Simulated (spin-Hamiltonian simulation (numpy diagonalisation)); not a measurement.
# Repolarisation of muonium with an anisotropic coupling

Computed from the exact levels of a muon and an electron spin that couple to one another. The muon's hyperfine coupling is 202 MHz along its axis and −94.7 MHz across it; the field makes 90° with the axis. In the right-hand plot larger points have a larger amplitude, and those under 0.02 are left out.

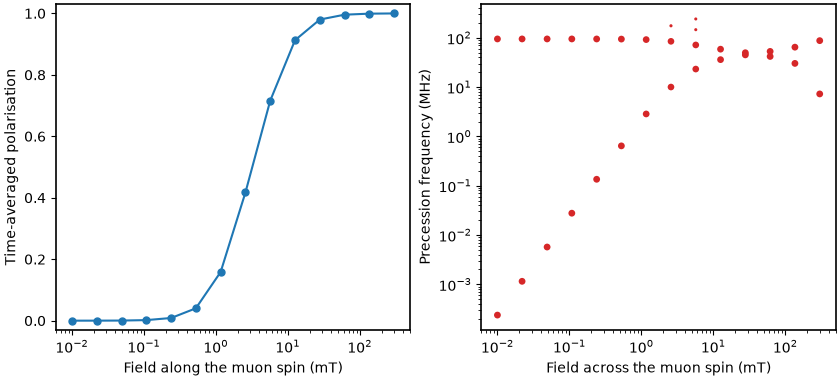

At the lowest field the muon keeps 0 % of its polarisation on average; at 300 mT along its spin it keeps 100 %. The field decouples it from the electron. At 300 mT across the spin two frequencies remain, 7.2616 and 87.438 MHz. Their sum, 94.70 MHz, is the coupling for this field direction, √(A∥² cos²θ + A⊥² sin²θ).
